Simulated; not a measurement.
Run report: W4HS8, single-point calculation (part 1 of 2)

- system: W4HS8 (slab, 13 atoms in the cell)
- method: DFT PBE+D3(BJ), scalar-relativistic, plane waves, PAW, PAW set soft_1, spin-polarised

Figures and captions count atoms from 1; the log counts them from 0 in places.

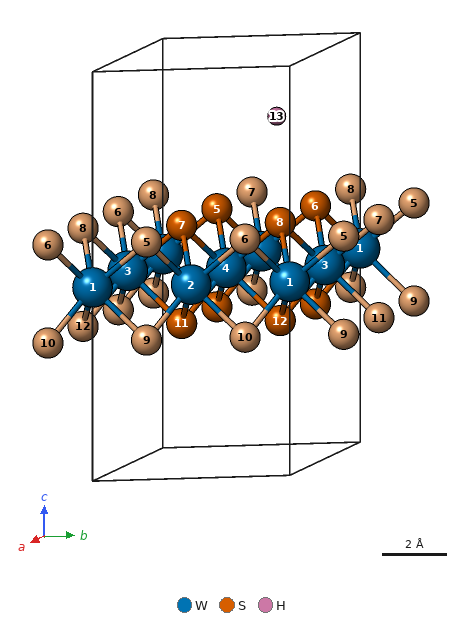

Figure 1. The structure (ball-and-stick view of the cell of the calculation, with the vacuum cut short, seen slightly off an axis; neighbours outside the cell are drawn fainter; atoms are numbered from 1 in the order of the input). An atom can appear more than once, as a periodic image.

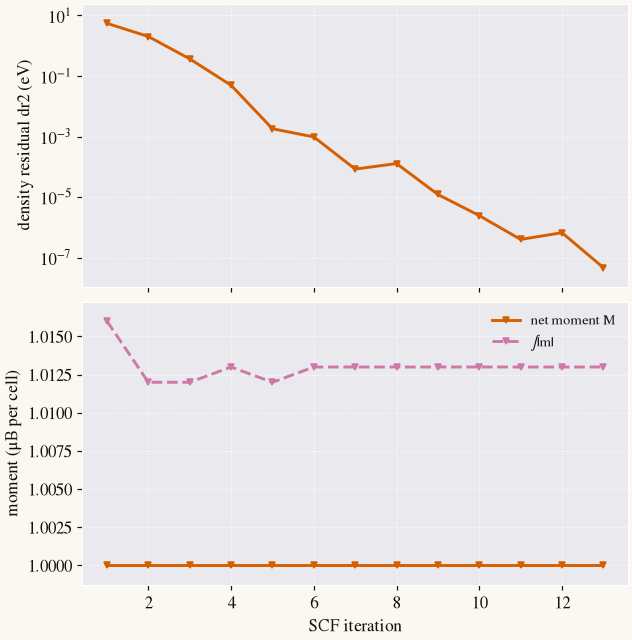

Figure 2. Convergence of the self-consistent field: density residual dr2 and magnetic moment against the SCF iteration. The residual falls almost steadily, with no more than small rises. The net moment stays at 1.0 μB per cell.

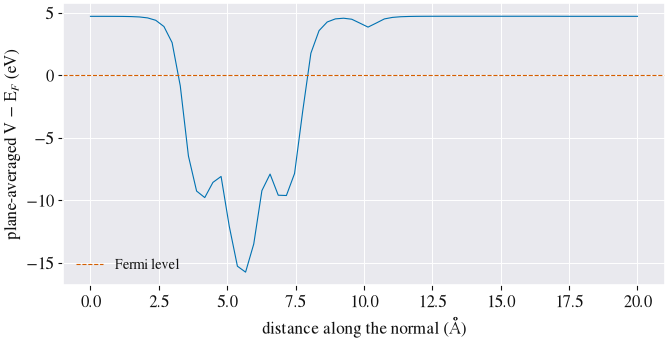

Figure 3. Plane average of the electrostatic potential energy of an electron across the cell, from the Fermi level. The vacuum level lies 4.73 eV above the Fermi level.

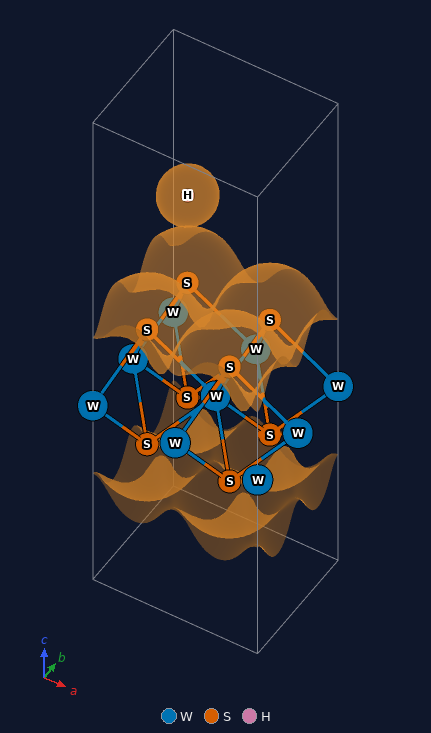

Figure 4. Isosurface of the valence pseudo-density at 0.1 e/Å³ (orange), seen at an oblique angle. Sticks mark near contacts. At this value the density is joined into sheets; it holds about 95 % of the electrons treated as valence (semicore included). It is pinched off along the S–H (3.31 Å) contacts. On the grid the lowest density along these lines, outside the cores, is 0.63 e/Å³ (W–S, 2.41 Å) and 0.03 e/Å³ (S–H, 3.31 Å). The fields are those of the smooth PAW valence density.

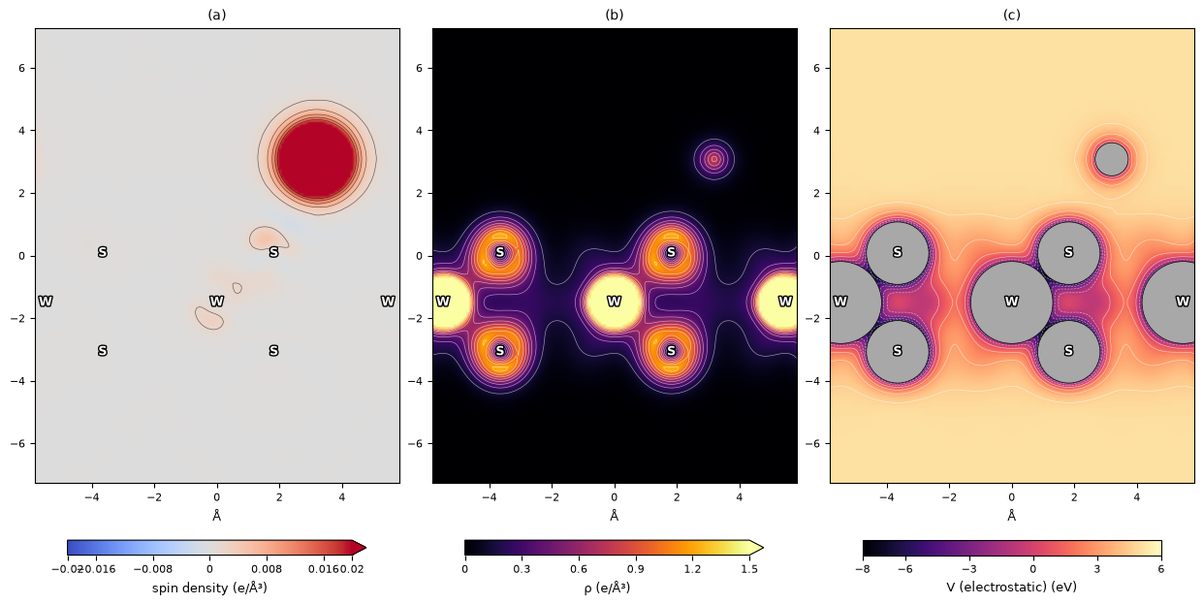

Figure 5. (a) spin density; (b) valence electron density; (c) electrostatic potential (local pseudopotential plus Hartree) felt by an electron on the (110) plane of the calculation cell, a cut from vacuum to vacuum. Grey discs, where drawn, cover atomic cores. The section cuts through W and S sites. W–S (2.41 Å): ρ is about 0.63 e/Å³ halfway. The density dies away to nearly zero in the vacuum. The spin density sits on H: +0.9 μB in one cell of 13 atoms. The cell of the calculation (13 atoms) carries 1.0 μB net.

The input and output of the run follow.

Input file:
```yaml
crystal:
  lattice:
    - [6.3191978095, 0.0, 0.0]
    - [-3.1595989048, 5.4725858346, 0.0]
    - [0.0, 0.0, 20.1518824825]
  atoms:
    - { symbol: W, position: [0.0, 0.0, 0.2766957998] }
    - { symbol: W, position: [0.0, 0.5, 0.2766957998] }
    - { symbol: W, position: [0.5, 0.0, 0.2766957998] }
    - { symbol: W, position: [0.5, 0.5, 0.2766957998] }
    - { symbol: S, position: [0.1666666667, 0.3333333333, 0.3548989772] }
    - { symbol: S, position: [0.1666666667, 0.8333333333, 0.3548989772] }
    - { symbol: S, position: [0.6666666667, 0.3333333333, 0.3548989772] }
    - { symbol: S, position: [0.6666666667, 0.8333333333, 0.3548989772] }
    - { symbol: S, position: [0.1666666667, 0.3333333333, 0.1984926224] }
    - { symbol: S, position: [0.1666666667, 0.8333333333, 0.1984926224] }
    - { symbol: S, position: [0.6666666667, 0.3333333333, 0.1984926224] }
    - { symbol: S, position: [0.6666666667, 0.8333333333, 0.1984926224] }
    - { symbol: H, position: [0.25, 0.6666666667, 0.503768444], spin: 1.0 }
basis:
  ecutwfc: 420
kpoints:
  mp_grid: { grid: [6, 6, 1] }
hamiltonian:
  xc: pbe
  pseudopotentials: { kind: paw, paw: { folder: soft_1 } }
  dispersion: d3bj
scf:
  occupations: { method: gaussian, width: 0.05 }
output:
  forces: true
  eigenvalues: true
  populations: true
  write_density: true
  write_potential: true
  elf: true
  volumetric_format: npy
magnetization:
  spin_polarized: true
efield:
  axis: 3
  dipole_correction: true
  ramp_width: 0.04
```

Launched with:
```bash
dft run input.yaml --threads 2 --pin off --max-ram 6144MiB --backend cpu --events-out ev --progress --plain --runs-dir out
```

What the program printed:
```
Engine: dft, x86_64-unknown-linux-gnu
Pseudopotentials: kind: paw
Pseudopotential: W, paw, valence charge 14, recommended cutoff 420 eV (normal), [file]
Pseudopotential: S, paw, valence charge 6, recommended cutoff 420 eV (normal), [file]
Pseudopotential: H, paw, valence charge 1, recommended cutoff 420 eV (normal), [file]
Functional definition: PBE
  parameter kappa = 0.804
  parameter beta = 0.06672455060314922
  exchange = pbe_x(kappa = kappa, mu = beta*pi^2/3)
  correlation = pbe_c(beta = beta)
Crystal: 13 atoms, lattice volume = 696.900 Å³
Basis set: ecut = 420 eV, 13651 PW (Γ), exchange–correlation on 90×90×270 points (8 copies of the dense FFT grid, shifted against one another)
Bands: 66, of which v1, the nominal top of the filled ones, is band 53 counted from 1 (52 counted from 0)
Symmetry: 1 space group operations
k-points: 20 of 36 (time reversal used)
Non-local potential: W, projectors of the file, l = 0: 3, l = 1: 2, l = 2: 2, l = 3: 1
Non-local potential: S, projectors of the file, l = 0: 2, l = 1: 2, l = 2: 1
Non-local potential: H, projectors of the file, l = 0: 2, l = 1: 1
PAW form: soft (Blöchl's): semilocal exchange-correlation on the pseudo side does not see the compensation charge
PAW one-centre angular grid: W, 590 points (default); XC on 64 Gauss nodes
PAW one-centre angular grid: S, 110 points (default); XC on 64 Gauss nodes
PAW one-centre angular grid: H, 110 points (default); XC on 64 Gauss nodes
Starting moments: Σ|m| = 1 μB on 1 of 13 sites
Initial wavefunctions: pseudopotential atomic-orbital guess
Functional: x = pbe(κ = 0.804, μ = 0.2195149727645171), c = pbe(β = 0.06672455060314922)
```

The PBE+D3(BJ) single point behind this (13 atoms in its input) took 87 s of wall time on 2 threads of Intel Xeon 6975P-C (Granite Rapids), with a peak memory of 1.7 GiB. The host was shared, so the time is rough. The program was a development build.
